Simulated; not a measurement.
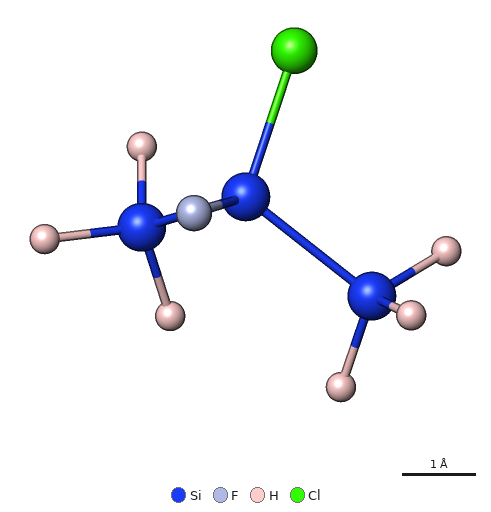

Starting structure of Si3H6ClF. A ball-and-stick model, seen at a tilt.

The run prepares the start of a later molecular dynamics calculation, from a guessed geometry.

The calculation used RKS r2SCAN/STO-3G.

Input file:
```yaml
crystal:
  periodic: [false, false, false]
  atoms:
    - { symbol: Si, position_ang: [0.0, 0.0, 0.0] }
    - { symbol: F, position_ang: [0.0, 0.0, 1.59] }
    - { symbol: Si, position_ang: [2.0935, 0.0, -0.7393] }
    - { symbol: H, position_ang: [2.5508, -1.3762, -0.9079] }
    - { symbol: H, position_ang: [2.1573, 0.6939, -2.0222] }
    - { symbol: H, position_ang: [2.951, 0.6823, 0.2255] }
    - { symbol: Cl, position_ang: [-1.0032, 1.7381, -0.7093] }
    - { symbol: Si, position_ang: [-1.0456, -1.8115, -0.7393] }
    - { symbol: H, position_ang: [-1.7029, -2.4846, 0.3772] }
    - { symbol: H, position_ang: [-2.0454, -1.4265, -1.7311] }
    - { symbol: H, position_ang: [-0.0777, -2.7173, -1.3511] }
basis:
  gaussian: { orbitals: STO-3G }
hamiltonian:
  xc: r2scan
relax:
  f_tol: 0.02
  max_steps: 40
```

Command:
```bash
dft run input.yaml --threads 1 --pin off --max-ram 2048MiB --backend cpu --events-out ev --progress --plain --runs-dir out
```

> Where does the relaxation end?

The largest move after the best rigid fit is that of H9, 1.02 Å. Largest moves by element: H 1.02 Å, Cl 0.66 Å, F 0.54 Å, Si 0.28 Å. Among the contacts that change: Si1–Si3 2.220 → 2.279 Å, Si1–F2 1.590 → 1.645 Å, Si1–Cl7 2.128 → 2.147 Å, Si3–H4 1.460 → 1.447 Å. Bond angles that change, for instance: Si3–Si1–Si8 109.5° → 116.2°, F2–Si1–Cl7 109.5° → 104.5°, Si3–Si1–Cl7 109.5° → 106.6°. Among other motions, groups turn about Si1–Si8 by about 45°, Si1–Si3 by about 30°. Over 23 accepted moves (27 points after the start) the energy falls by 0.246 eV. The largest force component goes from 2.2 to 0.013 eV/Å. The line search rejected the trial steps at points 6, 15, 16, 23 of the run, counted from 0. The forces were under the threshold at step 11 (counted from 0), but the run went on from there. Cost: 87 s on 1 thread of Intel(R) Xeon(R) Platinum 8488C (Sapphire Rapids) (shared host), peak memory 0.17 GiB.

Step by step:

| step | E − E(0), eV | largest force component, eV/Å | note |
| --- | --- | --- | --- |
| 0 | 0.0000 | 2.2069 |  |
| 1 | -0.1348 | 0.4692 |  |
| 2 | -0.2101 | 0.1696 |  |
| 3 | -0.2168 | 0.0523 |  |
| 4 | -0.2212 | 0.0523 |  |
| 5 | -0.2244 | 0.0357 |  |
| 6 | -0.2229 | 0.2638 | rejected |
| 7 | -0.2268 | 0.0816 |  |
| 8 | -0.2290 | 0.0900 |  |
| 9 | -0.2293 | 0.1740 |  |
| 10 | -0.2313 | 0.1431 |  |
| 11 | -0.2345 | 0.0128 |  |
| 12 | -0.2361 | 0.1772 |  |
| 13 | -0.2380 | 0.0989 |  |
| 14 | -0.2402 | 0.0258 |  |
| 15 | -0.2380 | 0.2302 | rejected |
| 16 | -0.2368 | 0.1669 | rejected |
| 17 | -0.2409 | 0.0205 |  |
| 18 | -0.2425 | 0.0609 |  |
| 19 | -0.2430 | 0.1020 |  |
| 20 | -0.2437 | 0.0772 |  |
| 21 | -0.2447 | 0.0082 |  |
| 22 | -0.2453 | 0.0243 |  |
| 23 | -0.2445 | 0.1451 | rejected |
| 24 | -0.2457 | 0.0311 |  |
| 25 | -0.2458 | 0.0450 |  |
| 26 | -0.2459 | 0.0285 |  |
| 27 | -0.2460 | 0.0132 |  |

Final geometry:

```xyz
11

Si    0.1250   -0.2092    0.1327
F     0.2773   -0.4330    1.7548
Si    2.1582    0.1331   -0.8386
H     2.9760   -1.0508   -0.6879
H     1.9846    0.3879   -2.2508
H     2.8471    1.2519   -0.2361
Cl   -0.9642    1.6316   -0.0571
Si   -1.1755   -1.8332   -0.7979
H    -2.4371   -1.9572   -0.1035
H    -1.4272   -1.5190   -2.1861
H    -0.4865   -3.1039   -0.7370
```

After the run, drawn alike:

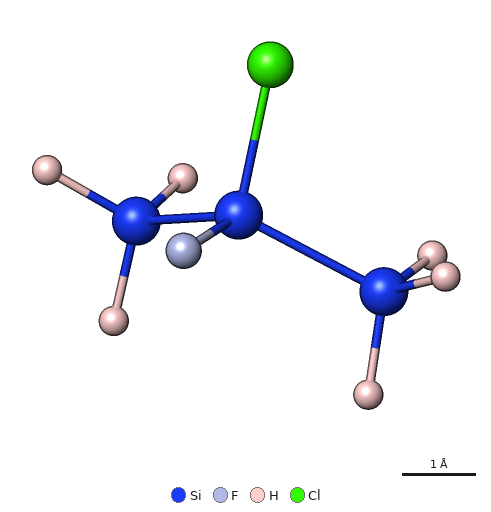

Limits of the set-up: STO-3G is a minimal basis, so the numbers are rough.
